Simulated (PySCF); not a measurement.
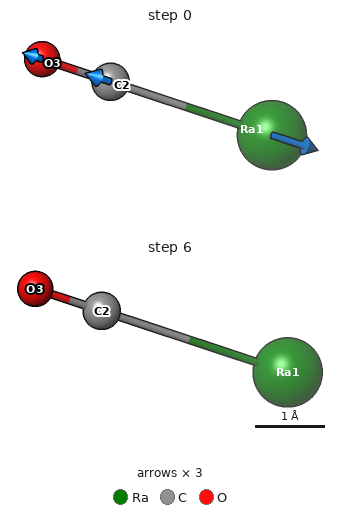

The structure of RaCO (charge +2) before (top) and after (bottom) a relaxation, at one scale. The blue arrows give the displacements, 3 times their true length.

Style: ball-and-stick. Shown at a tilt.

These are results of PySCF 2.14.0, RKS PBE0, Ra CRENBL with ECP78, C def2-SVP, O def2-SVP; non-relativistic Hamiltonian with scalar-relativistic core potentials; density fitting, not measurements. Set-up: symmetry kept (C∞v).

Question: Describe what moved and what it gained.

Answer: The largest move after the best rigid fit is that of Ra1, 0.26 Å. By element the largest moves are Ra 0.26 Å, C 0.15 Å, O 0.12 Å. Near-neighbour distances that change, for instance: Ra1–C2 2.714 → 3.127 Å, C2–O3 1.150 → 1.117 Å. The energy falls by 8.97 kcal/mol in 6 geometry steps. The largest force component goes from 6.2 to 0.004 eV/Å.

Timing: the PySCF run behind this (3 atoms in its input) took 6.3 s on 2 threads of AMD EPYC 7R43 (Zen 3). The host was shared with other jobs, which can slow a run.
